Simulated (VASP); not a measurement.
# Blue phosphorene and its bilayer, part 4 of 4

What are the lattice, gap and band positions of blue phosphorene, and what does a second sheet change?

VASP 6.6.1; PBE with D3(BJ); plane waves and PAW (P).

So far. Step 11 (A rigid stacking): Energy at zero smearing: -22.47429 eV. Step 12 (Relaxing the bilayer): The start already met the threshold, so nothing moved, which says little where the restoring forces are soft.

### Step 13. Levels and bands of the bilayer

The same static run as for one sheet shows what the neighbour does to the levels.

The input, INCAR:

```
SYSTEM = P
PREC = Normal
ENCUT = 350
EDIFF = 1E-06
NELM = 120
ISMEAR = 0
SIGMA = 0.03
LREAL = .FALSE.
ALGO = Fast
GGA = PE
IVDW = 12
NBANDS = 16
LORBIT = 11
LWAVE = .FALSE.
LCHARG = .FALSE.
KPAR = 4
IDIPOL = 3
LDIPOL = .TRUE.
DIPOL = 0.5 0.5 0.5
LVHAR = .TRUE.
LVACPOTAV = .TRUE.
NEDOS = 1500
```

The input, POSCAR:

```
P
1.0
    3.2496853285      0.0000000000      0.0000000000
   -1.6248426642      2.8143100488      0.0000000000
    0.0000000000      0.0000000000     22.5832425816
P
4
Direct
    0.3333333300      0.6666666700      0.3763852800
    0.6666666700      0.3333333300      0.4313650400
    0.3333333300      0.6666666700      0.5686349600
    0.6666666700      0.3333333300      0.6236147200
```

The input, KPOINTS:

```
Automatic mesh
0
Gamma
12 12 1
0 0 0
```

The input, KPOINTS_OPT:

```
Line mode
14
Line-mode
Reciprocal
  0.00000000   0.00000000   0.00000000 GAMMA
  0.50000000   0.00000000   0.00000000 M

  0.50000000   0.00000000   0.00000000 M
  0.33333333   0.33333333   0.00000000 K

  0.33333333   0.33333333   0.00000000 K
  0.00000000   0.00000000   0.00000000 GAMMA
```

The projector-augmented-wave data sets are P (PBE family, release 64).

Command:

```
$ mpirun -np 4 vasp_std
```

Log:

```text
[... set-up lines as in an earlier step ...]
 entering main loop
       N       E                     dE             d eps       ncg     rms          rms(c)
DAV:   1     0.996791409436E+02    0.99679E+02   -0.58560E+03   608   0.685E+02
[... 2 cycles as in an earlier step ...]
DAV:   4    -0.215820218144E+02   -0.19856E+00   -0.19821E+00   896   0.887E+00
[... 1 cycle as in an earlier step ...]
RMM:   6    -0.214362723940E+02    0.15137E+00   -0.80808E-02   616   0.141E+00    0.610E+00
[... 4 cycles as in an earlier step ...]
RMM:  11    -0.213747086560E+02   -0.13806E-03   -0.21305E-04   727   0.877E-02    0.259E-02
RMM:  12    -0.213747352257E+02   -0.26570E-04   -0.48083E-05   819   0.412E-02    0.105E-02
RMM:  13    -0.213747380319E+02   -0.28061E-05   -0.84249E-06   754   0.164E-02    0.109E-02
RMM:  14    -0.213747484287E+02   -0.10397E-04   -0.16165E-06   563   0.683E-03    0.104E-02
RMM:  15    -0.213747877037E+02   -0.39275E-04   -0.10762E-05   782   0.120E-02    0.113E-02
RMM:  16    -0.213748219681E+02   -0.34264E-04   -0.14215E-05   853   0.145E-02    0.233E-02
RMM:  17    -0.213748413990E+02   -0.19431E-04   -0.15438E-05   829   0.154E-02    0.385E-02
RMM:  18    -0.213748191430E+02    0.22256E-04   -0.26734E-05   888   0.187E-02    0.155E-02
RMM:  19    -0.213748206556E+02   -0.15127E-05   -0.42564E-07   373   0.443E-03    0.172E-02
RMM:  20    -0.213748449274E+02   -0.24272E-04   -0.23064E-05   889   0.179E-02    0.375E-02
RMM:  21    -0.213748439996E+02    0.92778E-06   -0.38403E-07   371   0.416E-03
 [... a notice as in an earlier step ...]

   1 F= -.22478203E+02 E0= -.22478203E+02  d E =-.762140E-12
 Start KPOINTS_OPT (optional k-point list driver)
k-point batch [1-19\42]
       N       E                     dE             ncg
DAV:   1    -0.495637831299E+03   -0.73170E+04      608
DAV:   2    -0.251024077017E+04   -0.20146E+04      888
DAV:   3    -0.267228400955E+04   -0.16204E+03      808
DAV:   4    -0.267562792443E+04   -0.33439E+01      920
DAV:   5    -0.267570134744E+04   -0.73423E-01      840
DAV:   6    -0.267570403380E+04   -0.26864E-02      960
DAV:   7    -0.267570409951E+04   -0.65713E-04      904
DAV:   8    -0.267570410306E+04   -0.35534E-05      776
DAV:   9    -0.267570410318E+04   -0.11713E-06      704
[...]
k-point batch [39-42\42]
       N       E                     dE             ncg
DAV:   1     0.766988979744E+04   -0.17796E+03      128
DAV:   2     0.729397844834E+04   -0.37591E+03      200
DAV:   3     0.725958388899E+04   -0.34395E+02      184
DAV:   4     0.725869988313E+04   -0.88401E+00      208
DAV:   5     0.725868622971E+04   -0.13653E-01      200
DAV:   6     0.725868563451E+04   -0.59520E-03      192
DAV:   7     0.725868562099E+04   -0.13523E-04      208
DAV:   8     0.725868562015E+04   -0.83400E-06      184
```

Wall time 7 s (4 MPI ranks of Intel Xeon 6975P-C (Granite Rapids), shared host); peak memory 0.78 GiB; 26 s of CPU time.

Parts of OUTCAR (step 13):

```text
   NELECT =      20.0000    total number of electrons

 E-fermi :  -1.1442

 k-point     1 :       0.0000    0.0000    0.0000
  band No.  band energies     occupation
    ...
      6      -2.0596      2.00000
      7      -2.0596      2.00000
      8      -2.0020      2.00000
      9      -2.0019      2.00000
     10      -1.3776      2.00000
     11       1.9919      0.00000
     12       1.9919      0.00000
     13       2.0177      0.00000
     14       2.0177      0.00000
     15       2.0691      0.00000
    ...

 Edisp (eV)   -1.10336

  Total       0.00021     0.00021    -0.05037     0.00000     0.00000     0.00000
  in kB       0.00161     0.00161    -0.39075     0.00000     0.00000     0.00000
  external pressure =       -0.13 kB  Pullay stress =        0.00 kB

 POSITION                                       TOTAL-FORCE (eV/Angst)
 -----------------------------------------------------------------------------------
     -0.00000      1.87621      8.50000        -0.000000     -0.000000      0.004534
      1.62484      0.93810      9.74162         0.000000     -0.000000     -0.014878
     -0.00000      1.87621     12.84162        -0.000000      0.000000      0.014878
      1.62484      0.93810     14.08324        -0.000000      0.000000     -0.004534
 -----------------------------------------------------------------------------------
    total drift:                                0.000000     -0.000000     -0.000000

  FREE ENERGIE OF THE ION-ELECTRON SYSTEM (eV)
  ---------------------------------------------------
  free  energy   TOTEN  =       -22.4782031262 eV

  energy  without entropy=      -22.4782031262  energy(sigma->0) =      -22.47820313

 vacuum level on the upper side and lower side of the slab         4.197         4.197

[... 9 parts as in an earlier step ...]

[... 9 further parts left out ...]
```

Numbers from this step:

```
electronic cycles                                 : 21
Fermi energy                                      : -1.144 eV
least gap on mesh and path                        : 0.8893 eV
least direct gap on mesh and path                 : 1.699 eV
vacuum levels                                     : 4.197, 4.197 eV
ionisation potentials of the upper and lower face : 5.472, 5.472 eV
electron affinities of the upper and lower face   : 4.583, 4.583 eV
```

The electronic bands at the labelled points (eV, zero at the valence-band top; v1 is the highest filled band, c1 the lowest empty one):

| point | v4 | v3 | v2 | v1 | c1 | c2 | c3 | c4 |
| --- | --- | --- | --- | --- | --- | --- | --- | --- |
| Γ | -0.78 | -0.73 | -0.73 | -0.10 | 3.27 | 3.27 | 3.29 | 3.29 |
| M | -3.01 | -2.93 | -2.50 | -1.87 | 1.20 | 1.35 | 2.40 | 3.48 |
| K | -2.88 | -2.88 | -2.18 | -2.18 | 0.89 | 1.82 | 4.19 | 4.19 |
| Γ | -0.78 | -0.73 | -0.73 | -0.10 | 3.27 | 3.27 | 3.29 | 3.29 |

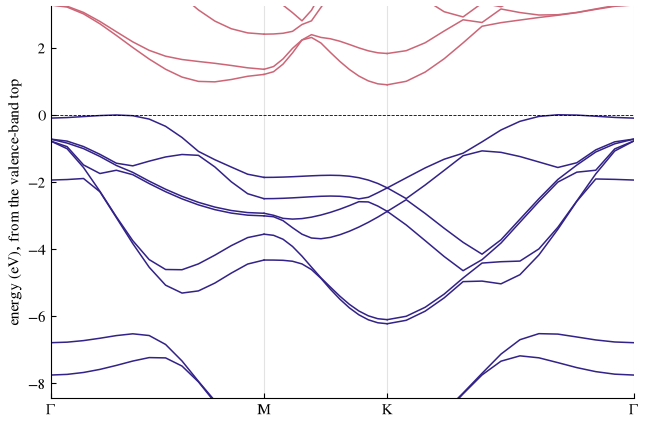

Electronic bands along the path; lines of filled and empty bands in two colours.

The planar average of the electrostatic potential oscillates, so the rows of the table below give means over windows of 2 Å about each position, cut where the curve ends. Its maxima inside the range that stand out by 2 % of the span (Å: eV): 9.1: -10.2, 11.3: 4.19, 13.5: -10.2. Its minima: 8.6: -14.8, 9.7: -14.8, 12.9: -14.8, 14.0: -14.8.

Zero at the Fermi level. The planar average of the electrostatic potential by height; means over each step:

| height (Å) | planar average of the electrostatic potential (eV) |
| --- | --- |
| 0 | 5.34 |
| 2 | 5.34 |
| 4 | 5.34 |
| 6 | 5.21 |
| 8 | -5.43 |
| 10 | -7.26 |
| 12 | -2.66 |
| 14 | -9.90 |
| 16 | 4.69 |
| 18 | 5.34 |
| 20 | 5.34 |
| 22 | 5.34 |

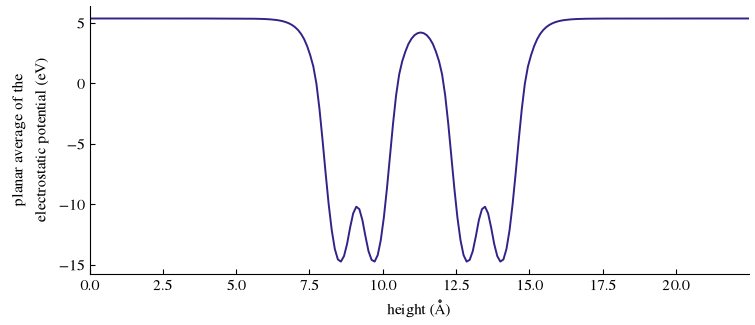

Planar average of the electrostatic potential against height.

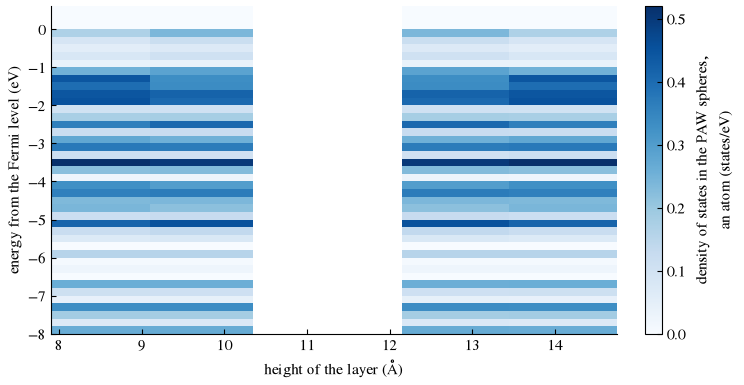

Density of states in the PAW spheres, an atom over height of the layer and energy from the Fermi level.

The map of layer states is cut here 0.5 eV above the Fermi level, so it leaves out the states above that.

The vacuum level lies 5.47 eV above the highest filled level at the upper face; both faces agree, as the slab has next to no dipole.

The program found no field-free point at its default tolerance, but its printed level agrees with the flat part of the planar average.

### Step 14. Putting the energies together

This step: monolayer and bilayer, PBE + D3(BJ); plane waves and PAW (VASP 6.6.1).

This step runs nothing: it gathers the runs above.

This step gave:

| Item | Value |
| --- | --- |
| polarisability per area of the slab or monolayer | 0.2982 Å |
| binding energy | -19.75 meV/Å² |
| interlayer gap | 3.100 Å |
| bilayer gap | 0.8893 eV |
| bilayer level below vacuum | 5.472 eV |
| lattice a | 3.250 Å |
| lattice b | 3.250 Å |
| thickness | 1.242 Å |
| monolayer gap | 1.993 eV |
| ionisation potential at the upper face | 6.185 eV |

VASP counts both for electrons: a positive EFIELD is a field along -c, and a positive dipole, in electrons times A, points along -c. Field, by row:

| EFIELD (eV/Å) | dipole along z of the monolayer (e Å) | energy change of the monolayer (eV) |
| --- | --- | --- |
| -0.1 | -0.01893 | -9.49e-4 |
| 0 | 0 | 0 |
| 0.1 | 0.01896 | -9.51e-4 |

Rigid sheets, 3.1 Å apart. Stackings, by row:

| stacking | energy above the lowest (meV/Å²) |
| --- | --- |
| same orientation, shift 0.00 0.00 | 0 |
| turned by 180 degrees, shift 0.33 0.67 | 0.4166 |
| same orientation, shift 0.67 0.33 | 4.344 |
| same orientation, shift 0.33 0.67 | 25.75 |
| turned by 180 degrees, shift 0.00 0.00 | 30.27 |

The polarisability is the slope of the dipole against the field, as a volume for each unit of area.

### Step 15. Summary of results

```
lattice a                                        : 3.25 Å
monolayer gap                                    : 1.99 eV
binding energy                                   : -19.8 meV/Å²
bilayer gap                                      : 0.889 eV
polarisability per area of the slab or monolayer : 0.298 Å
```

**Reading.** The monolayer relaxes to a = 3.250 Å and has a gap of 1.99 eV. The ionisation potential is 6.19 eV at both faces. Of 5 rigid stackings the lowest has the upper sheet in the same orientation and shifted by (0.00, 0.00) in cell vectors, and the highest lies 30.3 meV/Å² above it. The relaxation met its force threshold with the sheets still at the typed distance, 3.10 Å, so that is no equilibrium value; there they bind by 19.8 meV/Å². The next stacking lies close, and only the lowest was relaxed, so the order could change. The second sheet narrows the gap, to 0.89 eV. All runs are without spin polarisation. The bilayer keeps the monolayer's lattice, and only high-symmetry stackings were tried. Semilocal gaps are too small.

[Lines on the potential files, build, host, timing and source positions are cut from VASP's logs without a mark.]

[Logs are printed without paths, hosts, clocks, repeated set-up lines and the standing remarks that a program may print on its own settings, such as how far it seeks lower states.]

[Hosts, paths, dates, database ids (printed as entryN), source tags and the programs' standing remarks are cut or masked in the printed files.]

[Runs that stopped without an error message from VASP are left out.]

[In band tables of VASP the shares of atoms and orbitals are scaled to a sum of 1 inside the atoms' spheres.]
